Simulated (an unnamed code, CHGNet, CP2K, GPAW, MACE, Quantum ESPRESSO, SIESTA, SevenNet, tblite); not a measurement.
# The unslipped end of a generalised stacking fault on (110) of a KCl-RbCl solid solution (80 atoms) in SIESTA

Wanted: SIESTA inputs and outputs for the unslipped end of a generalised stacking fault on (110) of a KCl-RbCl solid solution (80 atoms), checked against a plane-wave reference.

Method: the method is named at each step, in SIESTA 5.4.2.

## (1) The structure

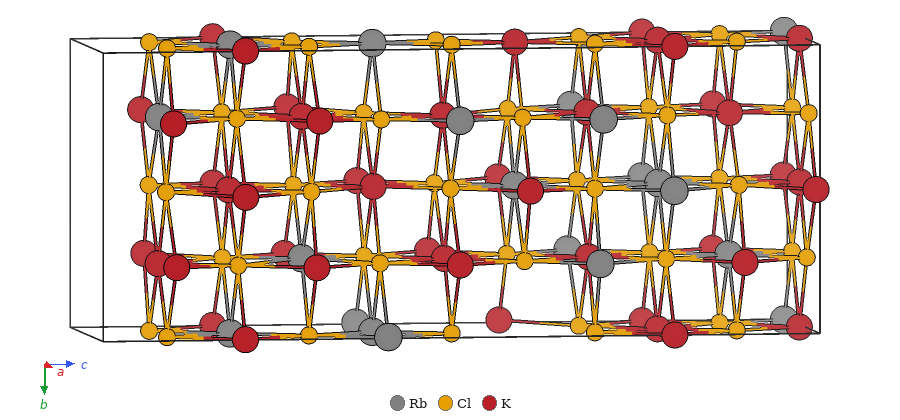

The starting structure, seen from the side, with the c axis across the page (rubidium grey, chlorine orange, potassium red). Some periodic images of atoms are drawn too.

The cell holds 80 atoms: 13 Rb, 40 Cl and 27 K. Cell: a = 7.339 Å, b = 10.379 Å, c = 26.049 Å, α = 90.0°, β = 90.0°, γ = 90.0°. CsCl-type KCl lattice (a = 3.6697 Å, the value set for the mixture), cell with z along [110], 2 x 2 x 5 periods; the third cell vector is tilted by 0.000 of [001] and lengthened by 0.1 Å, so the stacking has no slip; displaced by a Gaussian of 0.01 Å; 13 of 40 K sites given to Rb at random (lattice constant by Vegard's rule between KCl and RbCl). Then every atom was moved at random, 0.03 Å r.m.s. a Cartesian component. The structure's axis is c.

The yardstick, on the same geometry:

* method: Kohn-Sham DFT, PBE, SSSP efficiency 1.3.0 pseudopotentials, plane waves (Quantum ESPRESSO 7.5); sssp-pbe-1.3.0-efficiency, cutoffs 45/360 Ry, Γ point
* r.m.s. force component: 0.1329 eV/Å
* longest force: 0.5355 eV/Å
* pressure: 5.386 GPa
* gap (highest filled to lowest empty level): 5.506 eV
* time: 11 min on 4 MPI ranks of Arm Neoverse V1, shared host
* CPU time: 44 min

## (2) PBE, DZP, shift 0.01 Ry, mesh 300 Ry

Method: Kohn-Sham DFT, PBE, PseudoDojo 0.4.1 norm-conserving pseudopotentials (converted to PSML), numerical atomic orbitals (DZP), diagonalisation.

The .psml files are PseudoDojo norm-conserving potentials that we converted to this format, checked against plane waves on the same files for H, C, O, Si, Ge and Ca alone.

input.fdf reads:

```
SystemLabel cell
NumberOfAtoms 80
NumberOfSpecies 3
%block ChemicalSpeciesLabel
  1 37 Rb
  2 17 Cl
  3 19 K
%endblock ChemicalSpeciesLabel
LatticeConstant 1.0 Ang
%block LatticeVectors
  7.33940 0.00000 0.00000
  0.00000 10.37948 0.00000
  0.00000 0.00000 26.04870
%endblock LatticeVectors
PAO.BasisSize DZP
PAO.EnergyShift 0.01 Ry
XC.Functional GGA
XC.Authors PBE
MeshCutoff 300 Ry
%block kgrid_Monkhorst_Pack
  1 0 0 0.0
  0 1 0 0.0
  0 0 1 0.0
%endblock kgrid_Monkhorst_Pack
SolutionMethod diagon
OccupationFunction FD
ElectronicTemperature 580 K
SCF.Mixer.Method Pulay
SCF.Mixer.Weight 0.05
SCF.Mixer.History 8
SCF.Mix Hamiltonian
MaxSCFIterations 300
SCF.DM.Tolerance 1e-04
SCF.H.Tolerance 1.0e-3 eV
WriteForces T
Write.HirshfeldPop T
Write.VoronoiPop T
Write.DM F
Write.H F
XML.Write F
AtomicCoordinatesFormat Fractional
%block AtomicCoordinatesAndAtomicSpecies
  0.00891 0.00144 0.99525 1
  0.25029 0.00235 0.09832 2
  0.49689 0.00234 0.99422 3
  0.75422 0.99896 0.10024 2
  0.99751 0.50130 0.99457 3
  0.24407 0.49724 0.09801 2
  0.48678 0.50033 0.99545 3
  0.75187 0.49703 0.09887 2
  0.99884 0.24820 0.09803 3
  0.25577 0.24764 0.19917 2
  0.50178 0.24933 0.10085 1
  0.74989 0.24531 0.19777 2
  0.99555 0.99889 0.19860 3
  0.24929 0.00519 0.29729 2
  0.50289 0.00145 0.19986 1
  0.74616 0.99932 0.29859 2
  0.00265 0.74623 0.10231 3
  0.24690 0.75187 0.20035 2
  0.50055 0.75703 0.09943 3
  0.75402 0.75407 0.19954 2
  0.99892 0.50560 0.19889 3
  0.25327 0.50217 0.29930 2
  0.49982 0.50413 0.19785 3
  0.75661 0.50121 0.30148 2
  0.99768 0.24435 0.30212 3
  0.25364 0.25515 0.39737 2
  0.50938 0.25197 0.29976 3
  0.74559 0.25389 0.39940 2
  0.99541 0.99539 0.39800 1
  0.25389 0.00687 0.49807 2
  0.49225 0.00199 0.39857 1
  0.75003 0.99776 0.49759 2
  0.99552 0.75258 0.29833 3
  0.23855 0.75122 0.39851 2
  0.50346 0.74355 0.29953 1
  0.75308 0.75197 0.39739 2
  0.00588 0.50267 0.39928 3
  0.24399 0.50208 0.49646 2
  0.50597 0.49787 0.39910 3
  0.74518 0.49618 0.49619 2
  0.99406 0.24918 0.49824 1
  0.25482 0.24756 0.59815 2
  0.49778 0.25455 0.49664 3
  0.74950 0.25355 0.59647 2
  0.00661 0.99113 0.59758 3
  0.25074 0.00183 0.69787 2
  0.49420 0.00427 0.59727 3
  0.75111 0.99972 0.69737 2
  0.99476 0.74883 0.49836 3
  0.25485 0.75021 0.59693 2
  0.50106 0.75081 0.49869 3
  0.75289 0.75006 0.59904 2
  0.99473 0.49591 0.59630 3
  0.24807 0.49776 0.69521 2
  0.50280 0.49942 0.59634 1
  0.75693 0.50166 0.69697 2
[... 20 atom lines left out ...]
  0.99608 0.75138 0.89555 3
  0.25071 0.75200 0.99531 2
  0.50573 0.74768 0.89505 1
  0.75102 0.74888 0.99293 2
%endblock AtomicCoordinatesAndAtomicSpecies
```

On the command line:

```
OMP_NUM_THREADS=1 mpirun -np 2 siesta < input.fdf > output.txt
```

Log:

```text
Version         : 5.4.2
reinit: System Name:
reinit: System Label: cell
initatom: Reading input for the pseudopotentials and atomic orbitals ----------
Species number:   1 Atomic number:   37 Label: Rb
Species number:   2 Atomic number:   17 Label: Cl
Species number:   3 Atomic number:   19 Label: K
Ground state valence configuration (from tables):   5s01  5p00  4d00  4f00
Ground state valence configuration (from tables):   3s02  3p05  3d00  4f00
Ground state valence configuration (from tables):   4s01  4p00  3d00  4f00
---- Processing specs for species: Rb
GGA--PBE XC_GGA_X_PBE--XC_GGA_C_PBE pb
Semicore shell(s) with  8 electrons included in the valence for Rb
---- Processing specs for species: Cl
GGA--PBE XC_GGA_X_PBE--XC_GGA_C_PBE pb
---- Processing specs for species: K
GGA--PBE XC_GGA_X_PBE--XC_GGA_C_PBE pb
Semicore shell(s) with  8 electrons included in the valence for K
Semicore shell(s): 4s 4p
Fallback to non-perturbative polarization scheme for Rb
Please see the manual if this is not desired in principle
Semicore shell(s): 3s 3p
Fallback to non-perturbative polarization scheme for K
Please see the manual if this is not desired in principle
Cl pseudopotential only contains V_ls up to l=2 -- lmxkb reset.
Using PAO.SplitTailNorm
%block ChemicalSpeciesLabel
    1   37 Rb                      # Species index, atomic number, species label
    2   17 Cl                      # Species index, atomic number, species label
    3   19 K                       # Species index, atomic number, species label
%endblock ChemicalSpeciesLabel
%block PAO.Basis                 # Define Basis set
Rb                    4                    # Species label, number of l-shells
 n=4   0   1                         # n, l, Nzeta
   3.767
   1.000
 n=5   0   2                         # n, l, Nzeta
  10.297      7.969
   1.000      1.000
 n=4   1   1                         # n, l, Nzeta
   4.520
[...]
Cl                    2                    # Species label, number of l-shells
[...]
4.114      2.819
[...]
n=3   1   2 P   1                   # n, l, Nzeta, Polarization, NzetaPol
[...]
K                     4                    # Species label, number of l-shells
[...]
10.012      7.726
   1.000      1.000
 n=3   1   1                         # n, l, Nzeta
[...]
n=4   1   1                         # n, l, Nzeta
  10.012
   1.000
%endblock PAO.Basis
coor:   Atomic-coordinates input format  =     Fractional
siesta: System type = bulk
initatomlists: Number of atoms, orbitals, and projectors:     80   880  1440
siesta: ******************** Simulation parameters ****************************
Total number of electrons:   640.000000
Total ionic charge:   640.000000
 Kpoints in:            1 . Kpoints trimmed:            1
siesta: k-grid: Number of k-points = 1
siesta: k-points from Monkhorst-Pack grid
siesta: k-cutoff (effective) =     3.670 Ang
siesta: k-point supercell and displacements
siesta: k-grid:     1     0     0      0.000
siesta: k-grid:     0     1     0      0.000
siesta: k-grid:     0     0     1      0.000
                     ====================================
                        Single-point calculation
                     ====================================
outcell: Unit cell vectors (Ang):
        7.339400    0.000000    0.000000
        0.000000   10.379480    0.000000
        0.000000    0.000000   26.048700
outcell: Cell vector modules (Ang)   :    7.339400   10.379480   26.048700
outcell: Cell angles (23,13,12) (deg):     90.0000     90.0000     90.0000
outcell: Cell volume (Ang**3)        :   1984.3680
Gamma-point calculation with interaction between periodic images
Some features might not work optimally:
e.g. DM initialization from atomic data
Gamma-point calculation with interaction between periodic images
Some features might not work optimally:
e.g. DM initialization from atomic data
new_DM -- step:     1
Initializing Density Matrix...
Attempting to read DM from file... Failed...
DM filled with atomic data:
InitMesh: MESH = 80 x 120 x 288 = 2764800
InitMesh: Mesh cutoff (required, used) =   300.000   328.368 Ry
stepf: Fermi-Dirac step function
        iscf     Eharris(eV)        E_KS(eV)     FreeEng(eV)     dDmax    Ef(eV) dHmax(eV)
   scf:    1   -49532.793847   -49586.258320   -49586.258320  0.527372 -4.671091  3.270942
   scf:    2   -49589.296067   -49587.792341   -49587.792341  0.014484 -4.823952  3.015592
   scf:    3   -49599.610436   -49595.253940   -49595.253940  0.139224 -4.374698  0.552085
[...]
mix: Pulay -- inversion failed, > SVD [rank/size] 5 / 6
[...]
mix: Pulay -- inversion failed, > SVD [rank/size] 5 / 7
[...]
scf:   10   -49595.457681   -49595.457645   -49595.457645  0.000664 -4.765795  0.000931
   scf:   11   -49595.457645   -49595.457645   -49595.457645  0.000049 -4.765369  0.000221
SCF Convergence by DM+H criterion
max |DM_out - DM_in|         :     0.0000489585
max |H_out - H_in|      (eV) :     0.0002212032
SCF cycle converged after 11 iterations
Using DM_out to compute the final energy and forces
siesta: E_KS(eV) =           -49595.4576
siesta: E_KS - E_eggbox =    -49595.4576
siesta: Atomic forces (eV/Ang):
     1   -0.202783   -0.071333    0.133252
     2   -0.063121   -0.184773   -0.065096
     3    0.131491   -0.018505    0.000826
[...]
79   -0.155756    0.001683    0.067727
    80   -0.000156   -0.054212    0.391588
----------------------------------------
   Tot   -0.003311    0.001419   -0.001138
----------------------------------------
   Max    0.391588
   Res    0.131638    sqrt( Sum f_i^2 / 3N )
----------------------------------------
   Max    0.391588    constrained
Stress tensor Voigt[x,y,z,yz,xz,xy] (kbar):      -60.22      -44.26      -35.51        0.11       -0.30       -0.03
(Free)E + p*V (eV/cell)   -49537.6654
Target enthalpy (eV/cell)   -49595.4576
siesta: Program's energy decomposition (eV):
siesta: Ebs     =    -10575.171402
siesta: Eions   =     83158.479811
siesta: Ena     =     23739.587540
siesta: Ekin    =     16412.423495
siesta: Enl     =      5177.762571
siesta: DEna    =       410.683398
siesta: DUscf   =        13.364185
siesta: Ex      =    -11303.887780
siesta: Ec      =      -886.911242
siesta: Exc     =    -12190.799022
siesta: Eharris =    -49595.457645
siesta: Etot    =    -49595.457645
siesta: FreeEng =    -49595.457645
siesta: Final energy (eV):
siesta:  Band Struct. =  -10575.171402
siesta:       Kinetic =   16412.423495
siesta:       Hartree =    7880.212000
siesta:         Exch. =  -11303.887780
siesta:         Corr. =    -886.911242
siesta:   Exch.-corr. =  -12190.799022
siesta:  Ion-electron =  -32120.888606
siesta:       Ion-ion =  -29576.405512
siesta:         Total =  -49595.457645
siesta:         Fermi =      -4.765369
siesta: Stress tensor (static) (eV/Ang**3):
siesta:    -0.037584   -0.000020   -0.000190
siesta:    -0.000020   -0.027622    0.000066
siesta:    -0.000190    0.000066   -0.022165
siesta: Cell volume =       1984.367968 Ang**3
siesta: Pressure (static):
siesta:                Solid            Molecule  Units
siesta:           0.00031720          0.00024494  Ry/Bohr**3
siesta:           0.02912377          0.02248909  eV/Ang**3
siesta:          46.66142642         36.03149379  kBar
    Orbital volume contribution        =          94.622569 eV
    (Free)E + p_basis*V_orbitals       =      -49500.835077 eV
    (Free)Eharris+ p_basis*V_orbitals  =      -49500.835077 eV
Hirshfeld Atomic Populations:
Atom #   charge [q] valence [e]  Species
     1     0.244206    8.755794  Rb
     2    -0.226307    7.226307  Cl
     3     0.220362    8.779638  K
     4    -0.227843    7.227843  Cl
     5     0.212982    8.787018  K
     6    -0.218472    7.218472  Cl
     7     0.216658    8.783342  K
[...]
11     0.239912    8.760088  Rb
[...]
15     0.235990    8.764010  Rb
[...]
--------------------
 Total     0.000000
Voronoi Atomic Populations:
Atom #   charge [q] valence [e]  Species
[...]
71     0.291082    8.708918  Rb
[...]
75     0.258899    8.741101  K
[...]
77     0.264601    8.735399  K
    78    -0.265917    7.265917  Cl
    79     0.277031    8.722969  Rb
    80    -0.271453    7.271453  Cl
--------------------
 Total    -0.000000
```

Banners, paths, timers and routine set-up lines are dropped from the logs unmarked, and long logs keep their key lines alone; longer cuts are marked.

Compared with the plane-wave run:

- r.m.s. force component: 0.1316 eV/Å
- r.m.s. difference of force components: 33.01 meV/Å
- longest difference of force vectors: 157.8 meV/Å
- force difference over r.m.s. force: 24.84 %
- slope of forces against the reference's: 0.9597
- correlation of force components: 0.9689
- gap (highest filled to lowest empty level): 5.352 eV
- gap difference: -0.1539 eV
- pressure: 4.666 GPa
- pressure difference: -0.7199 GPa

Length of the force difference by element (eV/Å):

```tsv
element	atoms	mean	most
Cl	40	0.015	0.029
K	27	0.078	0.16
Rb	13	0.058	0.092
```

Levels nearest the highest filled one (eV from it): -0.15, -0.13, -0.12, -0.12, -0.12, -0.11, -0.10, -0.09, -0.08, -0.08, -0.03, 0.00, 5.35, 5.84, 5.96, 6.88, 6.94, 6.96, 6.99, 7.05, 7.05, 7.12, 7.48, 7.52.

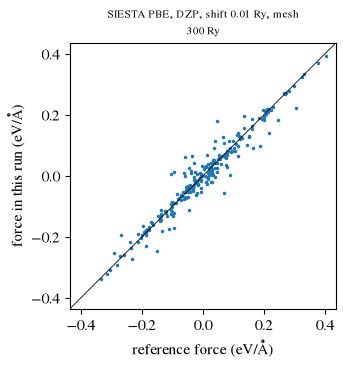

Force components against those of the reference; the line marks equality.

A closer look about Cl12, which bears the longest force: 9 atoms, nearest first, numbered in the order of the input, with positions taken from that point.

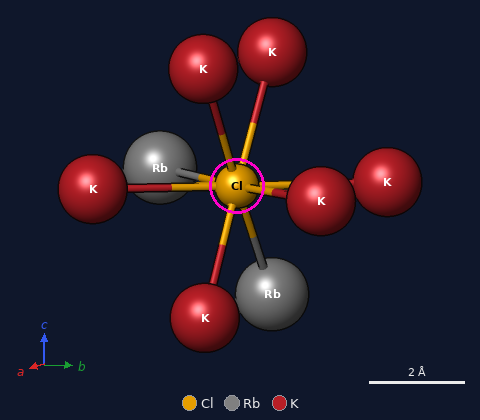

The atoms of the table, within 3.3 Å (arrows a, b, c point along x, y, z); some may hide others; the central atom is ringed.

```tsv
atom	x	y	z	distance (Å)	bonds	Hirshfeld charge (e)	Fx	Fy	Fz (eV/Å)
Cl12	0.00	0.00	0.00	0.00	8	-0.22	0.325	0.332	0.270
Rb11	-1.82	0.04	-2.52	3.11	8	0.24	-0.004	0.037	-0.255
Rb15	-1.81	-2.53	0.05	3.11	8	0.24	-0.182	-0.077	0.010
K13	1.80	-2.56	0.02	3.13	8	0.21	0.156	0.127	-0.026
K9	1.83	0.03	-2.60	3.18	8	0.21	0.023	0.044	-0.055
K27	-1.77	0.07	2.66	3.19	8	0.21	-0.111	0.178	-0.175
K23	-1.84	2.69	0.00	3.25	8	0.23	-0.039	-0.127	-0.022
K21	1.83	2.70	0.03	3.26	8	0.22	0.050	-0.273	0.126
K25	1.82	-0.01	2.72	3.27	8	0.21	0.113	0.129	-0.164
```

Forces lie 25 % from the reference's.

## (3) Results

```yaml
force_difference_from_the_reference: SIESTA PBE, DZP, shift 0.01 Ry, mesh 300 Ry, 25 %
```

In words: The PBE run in local orbitals differs by 25 % (SIESTA PBE, DZP, shift 0.01 Ry, mesh 300 Ry); basis, grid and potentials can all enter. At the same functional, the gap of SIESTA PBE, DZP, shift 0.01 Ry, mesh 300 Ry lies 0.15 eV below the reference's 5.51 eV. These are spacings on the run's k-points, which needn't hold the band edges. The reference's pressure holds the uncorrected Pulay stress of its 45 Ry basis, so small pressure differences, and their order, may be the reference's own error. The host structure and its lattice constant were typed by rule, without a check against the phase diagram. The reference's pressure of 5.4 GPa says that the cell would expand at this level of theory. The electronic-structure runs sample only Γ, in a cell whose shortest periodic width is 7 Å.

[Also dropped from logs without a mark: logging warnings of Python, and SIESTA's first energy breakdown and zero terms.]

[Logs are printed without paths, hosts, clocks, repeated set-up lines and the standing remarks that a program may print on its own settings, such as how far it seeks lower states.]

[Hosts, paths, dates, database ids (printed as entryN), source tags and the programs' standing remarks are cut or masked in the printed files.]
